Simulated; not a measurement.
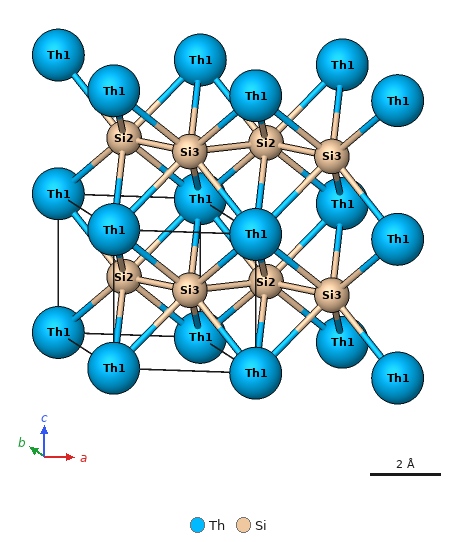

Fig. 1: The starting structure (ball-and-stick view of the cell of the calculation, repeated 2 × 1 × 2, seen slightly off an axis; atoms are numbered from 1 in the order of the input).

## Geometry relaxation, with input and output: ThSi2

ThSi2 (P6/mmm, 3 atoms in the cell), computed with DFT PBEsol, scalar-relativistic, plane waves, PAW, no spin polarisation.

It belongs to a series of runs on one base structure; here: volume 19.917 Å³/atom. Figures and captions count atoms from 1; the log counts them from 0 in places.

What the program printed
```
Engine: dft, aarch64-unknown-linux-gnu
Pseudopotentials: kind: paw
Pseudopotential: Th, paw, valence charge 12, recommended cutoff 420 eV (normal), Th.paw
Pseudopotential: Si, paw, valence charge 4, recommended cutoff 420 eV (normal), Si.paw
Functional definition: PBEsol
  exchange = pbesol_x
  correlation = pbesol_c
Crystal: 3 atoms, lattice volume = 59.752 Å³
Basis set: ecut = 420 eV, 1177 PW (Γ), exchange–correlation on 60×60×60 points (8 copies of the dense FFT grid, shifted against one another)
Bands: 14, of which v1, the nominal top of the filled ones, is band 10 counted from 1 (9 counted from 0)
Symmetry: 24 space group operations
Space group: P6/mmm (ITA 191), of the structure as read, at distance tolerance 3.9e-5 Å
k-points: 70 of 800
Non-local potential: Th, projectors of the file, l = 0: 3, l = 1: 2, l = 2: 2, l = 3: 3
Non-local potential: Si, projectors of the file, l = 0: 2, l = 1: 2, l = 2: 2
PAW form: soft (Blöchl's): semilocal exchange-correlation on the pseudo side does not see the compensation charge
PAW frozen core: Th, regenerated for the run's functional, and the local potential with it (the file was generated under x = pbe(κ = 0.804, μ = 0.2195149727645171), c = pbe(β = 0.06672455060314922))
PAW frozen core: Si, regenerated for the run's functional, and the local potential with it (the file was generated under x = pbe(κ = 0.804, μ = 0.2195149727645171), c = pbe(β = 0.06672455060314922))
PAW one-centre angular grid: Th, 590 points (default); XC on 64 Gauss nodes
PAW one-centre angular grid: Si, 110 points (default); XC on 64 Gauss nodes
Initial density: superposition of atomic densities (neutral atoms: chi_scale 0, normalization atom), corrected by the library's trained network
Initial wavefunctions: pseudopotential atomic-orbital guess
Functional: x = pbesol(κ = 0.804, μ = 0.12345679012345678), c = pbesol(β = 0.046)
SCF iter   1: F=—  HF=-14301.160188 eV  |F-HF|=—  |Δ(HF+E_count)|=         —  Δρ=3.97e-3  dr2=1.35e-2  ethr=1.77e-3  ⟨swp⟩=5.5  Hψ=5693  notcnv=0
preconditioner: auto → none  [metal: Δε(μ)=0.020 eV  Ē_g=10.301 eV  σ=0.050 eV  W_gap=0.22  n_scr=8 (ndim 8)  ℏωp=20.4 eV  f_vac=0.000  D(μ)=1.60/eV (n_scr^D=8)  sad-step TF]
SCF iter   2: F=—  HF=-14301.156936 eV  |F-HF|=—  |Δ(HF+E_count)|=   3.25e-3  Δρ=2.34e-3  dr2=4.77e-3  ethr=6.73e-5  ⟨swp⟩=1.4  Hψ=1585  notcnv=0
SCF iter   3: F=—  HF=-14301.156027 eV  |F-HF|=—  |Δ(HF+E_count)|=   9.09e-4  Δρ=9.93e-4  dr2=1.83e-3  ethr=2.39e-5  ⟨swp⟩=2.1  Hψ=1774  notcnv=0
SCF iter   4: F=—  HF=-14301.155524 eV  |F-HF|=—  |Δ(HF+E_count)|=   5.03e-4  Δρ=1.77e-4  dr2=1.29e-5  ethr=9.13e-6  ⟨swp⟩=2.1  Hψ=1644  notcnv=0
SCF iter   5: F=—  HF=-14301.155503 eV  |F-HF|=—  |Δ(HF+E_count)|=   2.18e-5  Δρ=7.98e-5  dr2=6.55e-6  ethr=6.46e-8  ⟨swp⟩=2.0  Hψ=1685  notcnv=0
SCF iter   6: F=—  HF=-14301.155500 eV  |F-HF|=—  |Δ(HF+E_count)|=   2.41e-6  Δρ=2.07e-5  dr2=3.64e-7  ethr=3.28e-8  ⟨swp⟩=2.0  Hψ=1542  notcnv=0
SCF iter   7: F=-14301.155500 eV  HF=-14301.155500 eV  |F-HF|=7.73e-9  |Δ(HF+E_count)|=   9.39e-8  Δρ=5.61e-6  dr2=1.43e-8  ethr=5.00e-10  ⟨swp⟩=6.2  Hψ=4611  notcnv=0
SCF 1 converged in 7 iterations: F = -14301.155500 eV  dr2 = 1.43e-8
  greatest PAW one-centre occupation: 0.978 electrons in one spin orbital (limit 2), on the Th atom at site 0 (counted from 0), in its partial waves of l = 0
relax step   1: F+E_penalty+E_count = -14301.15550013 eV  Δ(F+E_penalty+E_count) = +0.000e0 eV  max|allowed force component| = 1.357e-16 eV/Å  Δτ_max = 0.0000 Å  P = -0.113 GPa  Ω = 59.752 Å³  fix = [volume]  reactions: volume -0.113 GPa  (7 SCF iters, dr2 threshold 1.00e-7 eV, accepted)
Initial density: handed on by an earlier stage of this run
Initial wavefunctions: pseudopotential atomic-orbital guess (no wavefunctions were taken with the density)
iter 1 solved again at ethr=1.23e-7 eV; its pass at ethr=3.10e-3 eV (dr2=2.45e-5 eV) is discarded
SCF iter   1: F=—  HF=-14301.155517 eV  |F-HF|=—  |Δ(HF+E_count)|=         —  Δρ=5.50e-6  dr2=1.40e-8  ethr=1.23e-7  ⟨swp⟩=3.1  Hψ=8829  notcnv=0
preconditioner: auto → none  [metal: Δε(μ)=0.026 eV  Ē_g=10.315 eV  σ=0.050 eV  W_gap=0.28  n_scr=8 (ndim 8)  ℏωp=20.4 eV  f_vac=0.000  D(μ)=1.54/eV (n_scr^D=8)]
SCF iter   2: F=—  HF=-14301.155500 eV  |F-HF|=—  |Δ(HF+E_count)|=   1.71e-5  Δρ=2.64e-6  dr2=2.66e-9  ethr=6.98e-11  ⟨swp⟩=2.9  Hψ=1879  notcnv=0
SCF iter   3: F=—  HF=-14301.155500 eV  |F-HF|=—  |Δ(HF+E_count)|=  1.44e-10  Δρ=1.30e-6  dr2=9.96e-10  ethr=1.33e-11  ⟨swp⟩=2.1  Hψ=1499  notcnv=0
SCF iter   4: F=-14301.155500 eV  HF=-14301.155500 eV  |F-HF|=9.09e-12  |Δ(HF+E_count)|=  1.64e-10  Δρ=3.50e-7  dr2=3.34e-11  ethr=1.00e-12  ⟨swp⟩=4.2  Hψ=4561  notcnv=0
SCF 2 converged in 4 iterations: F = -14301.155500 eV  dr2 = 3.34e-11
relax step   2: F+E_penalty+E_count = -14301.15550013 eV  Δ(F+E_penalty+E_count) = -4.333e-9 eV  max|allowed force component| = 2.467e-17 eV/Å  Δτ_max = 0.0000 Å  P = -0.113 GPa  Ω = 59.752 Å³  fix = [volume]  reactions: volume -0.113 GPa  stress off target by 6.38e-2 GPa on what of the cell is left free  SCF on the basis re-selected at this cell (its energy is not comparable with the rows above)  (4 SCF iters)
```

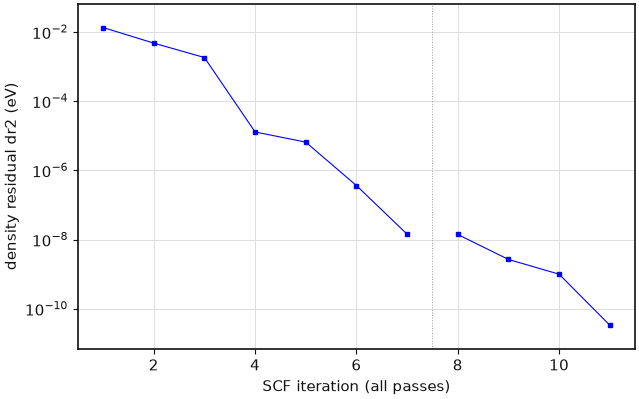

Fig. 2: Convergence of the self-consistent field: density residual dr2 against the SCF iteration. The dotted lines part the SCF passes of the relaxation: geometry steps, rejected trials and re-solves on a re-selected basis. The passes take 7 and 4 iterations.

```
basis re-selected at this cell: Δ(F+E_penalty+E_count) = -4.333e-9 eV, ΔP = -0.000 GPa vs the last step (what re-selecting the basis moved, of the pressure what is left beyond the Pulay correction that the steps carried, after the strain that the cell walked since its last selection, with what the two solves' SCF thresholds leave and, on support functions, any second-order correction that the steps lacked; it is no measure of the basis error at this ecutwfc). This SCF's stress stands 6.38e-2 GPa from its target on what of the cell is left free (relax.cell.stress_tol is 1.00e-1 GPa) and its largest allowed force component is 2.47e-17 eV/Å (relax.f_tol is 1.00e-2 eV/Å): within both
SCF converged after 4 iterations
Free energy (F): -14301.155500 eV
Harris-Foulkes:  -14301.155500 eV  (|F-HF|=9.09e-12)
Internal energy: -14301.153581 eV  (E = F + TS)
E sigma→0 (E₀):  -14301.154540 eV
Entropy (-TS):   -0.001919 eV (-0.640 meV/atom)
Fermi energy:    13.471908 eV
--- Per-component energies (eV) ---
  E_band       = 32.196627
  E_kinetic    = 311.523490
  E_local      = -348.748170  (includes V_loc(G=0)·N_el)
  E_nonlocal   = 212.114782
  E_hartree    = 92.934987
  E_xc         = -498.502464
  E_vxc        = -275.660053  (∫ρ·V_xc dr)
  E_paw        = -12872.164103  (= ΣΔE_a)
  E_vpaw       = -52.903380  (= ΣTr[D̂ρ^β])
  E_aug_tail   = 0.000011  (compensation charges beyond the density's cutoff)
  E_ewald      = -1198.512565
  E_core_change = 0.200450  (= ΣΔE_core)
  E_smearing   = -0.001919  (= −TS)
  E_closure    = 0.000000  (closes the sum)
  Σ components = -14301.155500   (vs F -14301.155500, Δ=0.00e0)
--- Forces (eV/Å), atoms counted from 1 ---
  atom   1  Th     0.00000000     0.00000000     0.00000000
  atom   2  Si     0.00000000    -0.00000000     0.00000000
  atom   3  Si    -0.00000000     0.00000000     0.00000000
  max |Σ_I F_I| component: 3.70e-17 eV/Å
--- Stress (GPa, compression-positive) ---
       -0.144959       0.000000       0.000000
        0.000000      -0.144959       0.000000
        0.000000       0.000000      -0.049291
  P = ⅓ Tr σ = -0.1131 GPa (-1.131 kbar)
--- Band table (eV; the first three rows and the last of 70) ---
  k-point 0: bands = ["-25.8624", "-3.8534", "-3.6351", "-3.6351", "1.5629", "9.8970", "9.8970", "11.2815", "11.4492", "11.5675", "13.7775", "13.7775", "15.2369", "15.2369"]
  k-point 1: bands = ["-25.8601", "-3.9884", "-3.6260", "-3.6260", "1.8252", "9.9725", "9.9725", "10.2825", "11.6828", "12.2609", "13.4093", "13.4093", "15.0226", "15.0226"]
  k-point 2: bands = ["-25.8544", "-4.2810", "-3.6037", "-3.6037", "2.4740", "9.0603", "10.1772", "10.1772", "12.0243", "12.7357", "12.7357", "13.2273", "14.4721", "14.4721"]
  k-point 69: bands = ["-25.8133", "-4.2290", "-4.1245", "-3.9911", "4.0411", "4.7750", "9.5322", "11.0470", "11.1154", "14.4031", "14.4284", "14.9408", "15.5572", "15.8237"]
--- Relaxed structure (1 steps of the walk, 1 accepted, 1 SCFs on fresh bases) ---
  F+E_penalty+E_count = -14301.15550013 eV   max|allowed force component| = 2.467e-17 eV/Å   (the final SCF, on the basis selected at the relaxed cell)
  cell:  # Å, volume = 59.7516 Å³
    - [4.092329059300535, -2.8867557901250486e-11, 0.0]
    - [-2.0461645296252673, 3.544060926013971, 0.0]
    - [0.0, 0.0, 4.1198138169]
  atoms:
    - { symbol: Th, position: [0.0, 0.0, 0.0] }
    - { symbol: Si, position: [0.3333333333333333, 0.6666666666666666, 0.5] }
    - { symbol: Si, position: [0.6666666666666666, 0.3333333333333333, 0.5] }
```

Trajectory as extended XYZ (Å, eV, eV/Å), 2 frames, from step=1 to step=2
```
3
Lattice="4.0923 0.0000 0.0000 -2.0462 3.5441 0.0000 0.0000 0.0000 4.1198" Properties=species:S:1:pos:R:3:forces:R:3 step=1 energy=-14301.15550 pressure_GPa=-0.11
Th    0.0000    0.0000    0.0000    0.0000   0.0000   0.0000
Si    0.0000    2.3627    2.0599    0.0000   0.0000   0.0000
Si    2.0462    1.1814    2.0599    0.0000   0.0000   0.0000
3
Lattice="4.0923 0.0000 0.0000 -2.0462 3.5441 0.0000 0.0000 0.0000 4.1198" Properties=species:S:1:pos:R:3:forces:R:3 step=2 energy=-14301.15550 pressure_GPa=-0.11
Th    0.0000    0.0000    0.0000    0.0000   0.0000   0.0000
Si    0.0000    2.3627    2.0599    0.0000   0.0000   0.0000
Si    2.0462    1.1814    2.0599    0.0000   0.0000   0.0000
```

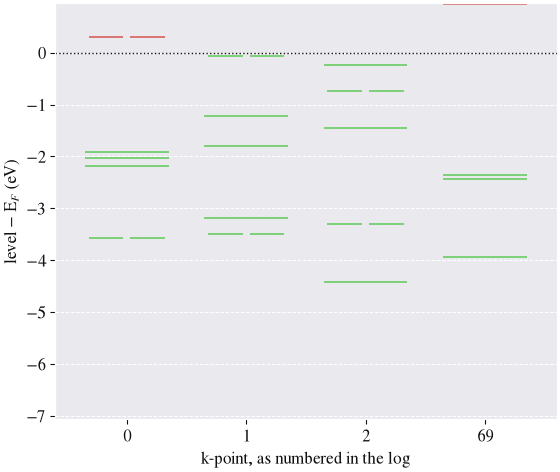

Fig. 3: Kohn–Sham levels near the Fermi level (dotted) at the few k-points that the log prints; levels within 0.02 eV of each other stand side by side. The system is metallic on the full mesh.

This output came from the following input.

Input
```yaml
crystal:
  lattice:
    - [4.0923290593, 0.0, 0.0]
    - [-2.0461645296, 3.544060926, 0.0]
    - [0.0, 0.0, 4.1198138169]
  atoms:
    - { symbol: Th, position: [0.0, 0.0, 0.0] }
    - { symbol: Si, position: [0.3333333333, 0.6666666667, 0.5] }
    - { symbol: Si, position: [0.6666666667, 0.3333333333, 0.5] }
basis:
  ecutwfc: 420
  ecutrho_ratio: 4
kpoints:
  mp_grid: { grid: [10, 10, 8] }
hamiltonian:
  xc: pbesol
scf:
  occupations: { method: gaussian, width: 0.05 }
output:
  forces: true
  stress: true
  eigenvalues: true
relax:
  f_tol: 0.01
  max_steps: 40
  cell: { stress_tol: 0.1, fix: [volume] }
```

Launched with:
```bash
dft run input.yaml --threads 4 --pin off --max-ram 8192MiB --backend cpu --events-out ev --progress --plain --runs-dir out
```

Key numbers

| quantity | value |
| --- | --- |
| outcome | converged |
| space group (tolerance 0.01 Å) | P6/mmm (191) |
| electrons treated | 20 |
| free energy | −14301.1555 eV |
| Fermi energy | 13.472 eV |
| gap on the k-point mesh | none (metallic) |
| pressure | −0.11 GPa |
| final volume | 59.75 Å³ |
| largest force (length of the vector) at the end | under 0.001 eV/Å |
| final cell | a = 4.092 Å, b = 4.092 Å, c = 4.120 Å, α = 90.00°, β = 90.00°, γ = 120.00° |
| hardware | 4 threads of Arm Neoverse V2, 24 GiB of memory available, shared host |
| wall time | 2 s (CPU time 7.2 s) |
| peak memory | 0.41 GiB |

Spin–orbit coupling is left out, which matters for Th.
